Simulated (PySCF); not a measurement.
BrH$_{3}$Sn (Bromostannane)

```
atom    x (Å)    y (Å)    z (Å)
  Br   2.5752  -0.0047   0.3474
  Sn   0.0835   0.1246   0.1766
   H  -0.5259  -0.4586   1.6610
   H  -0.3075   1.7667  -0.0841
   H  -0.3636  -0.8620  -1.1436
```

Geometry: PBE0-D3(BJ)/def2-SVP.

Method: PBE/pcSseg-1 Br:x2c-TZVPall-2c Sn:x2c-TZVPall-2c, SCF density, gas phase, X2C (PySCF 2.14.0).

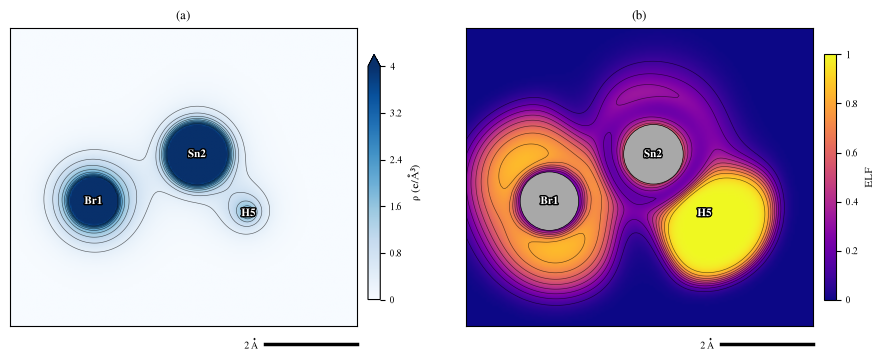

Figure 1. (a) electron density; (b) ELF on the plane of atoms Br1, Sn2 and H5. Grey discs cover the atomic cores in the ELF map.

What does the map show?

Answer.
- The section cuts through Br, Sn and H sites.
- Sn–Br (2.50 Å): ρ at the midpoint is about 0.52 e/Å³; the ELF peaks at about 0.75 in the valence shell of Br, 1.1 Å from its nucleus, and drops to about 0.15 between the two atoms.
- Sn–H (1.71 Å): ρ is about 1.2 e/Å³ halfway; the ELF climbs to about 1 towards the hydrogen.
- The ELF also peaks beside Br1, away from the bonds: lone-pair regions.

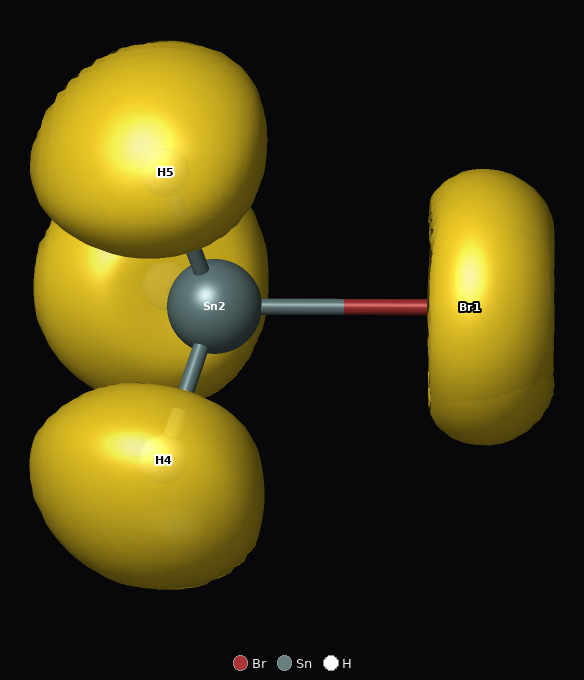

Figure 2. Isosurface of the electron localisation function at 0.8 (yellow), seen from one side. Only the valence region is drawn (cores and ρ < 0.01 e/Å³ removed).

Identify the bonds, lone pairs and shells in this picture.

Answer. The ELF exceeds this value in three regions around hydrogen nuclei and one ring or bowl of non-bonding electrons around Br.

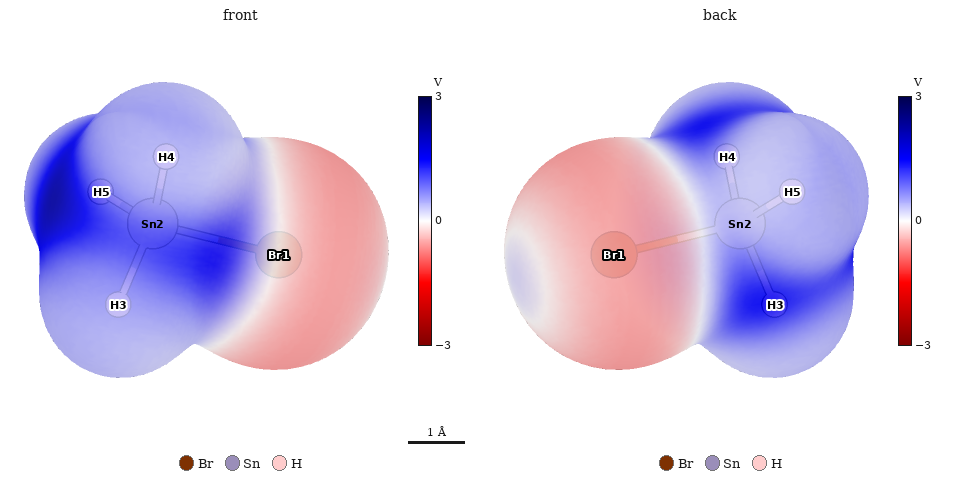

Figure 3. The electrostatic potential painted on the density surface at 0.002 e/bohr³, seen from the front and from behind; red is negative and blue positive.

Which sites attract a positive test charge, and which a negative one?

Answer. A positive charge is drawn to the negative regions and a negative charge to the positive ones. The most negative region (about −0.6 V, or −14 kcal/mol for a unit charge) lies over Br1, the most positive (about +2.1 V, or +48 kcal/mol for a unit charge) over Sn2. Br1 shows a σ-hole: about +0.2 V at the tip opposite its bond, against about −0.5 V, or −12 kcal/mol for a unit charge on its flanks.

How polar is the molecule by this calculation?

Answer. Its dipole moment is 2.13 D.

The PySCF run behind this (5 atoms in its input) needed 35 s (wall time) on one thread of Arm Neoverse V2, with a peak memory of 0.74 GiB. The host was shared, so the time is rough.
